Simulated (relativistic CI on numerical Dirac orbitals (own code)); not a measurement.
**Relativistic CI calculation, with input and output: Re⁷⁺**

Re⁷⁺. Computed at this level: Dirac-Coulomb-Breit CI, KLI orbitals optimised for each configuration, model QED (radiative potential, 1s self-energy scaled to tabulated hydrogen-like ionisation energies), valence Slater integrals scaled by 0.7, multiplet model of core-to-valence dipole absorption (relativistic CI on numerical Dirac orbitals, in-house).

### Input
```
atom Re  Z=75  charge=7  electrons=68
nucleus A=187  rms_radius_fm=5.3698
hamiltonian dirac-coulomb  breit=on  qed=on  c_scale=1
orbitals kli  potential=per-configuration
slater_scale 0.7
correlation none
mixing on
configurations
  [Xe] 4f14
  [Xe] 4f13 5d
end
absorption N6,7 T=10 lorentz=0.18 gauss=0.3
crystal_field free
```

Hardware: 1 CPU thread, shared host.

The program writes its results to a structured record and prints no log; tables and figures of this report are taken from that record.

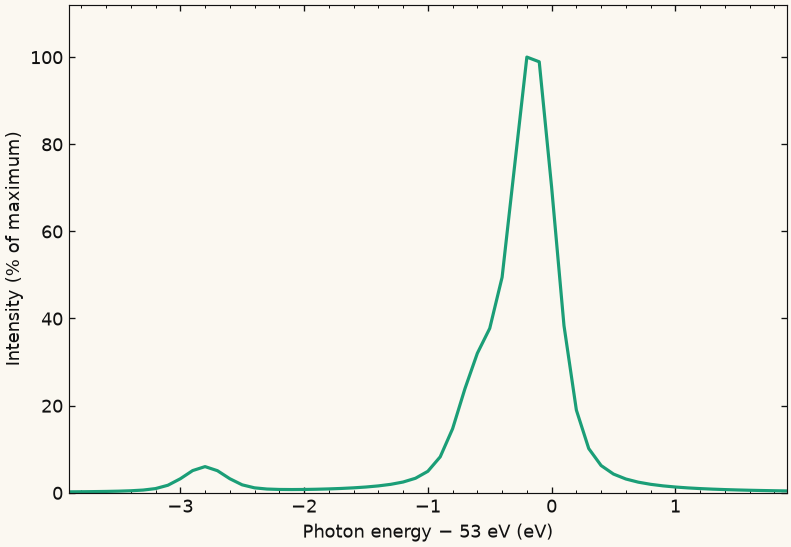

Figure 1. N₆,₇ X-ray absorption of Re VIII (Re⁷⁺), [Xe] 4f¹⁴, in no crystal field (free ion). Multiplet model: relativistic Dirac–Coulomb–Breit theory, one configuration a step, Slater integrals scaled by 0.7, 10 K, Voigt broadening (Lorentzian 0.18 eV, Gaussian 0.3 eV full widths), computed with a radial Dirac CI code. The main maxima lie at 52.8 eV (100), heights in % of the largest; the centroid is at 52.7 eV. The ground state has S = 0.00.

### Summary

| quantity | value |
| --- | --- |
| outcome | converged |

### Remarks

Caveats: free-ion energies, so absolute edge positions are off by a few eV from solids.
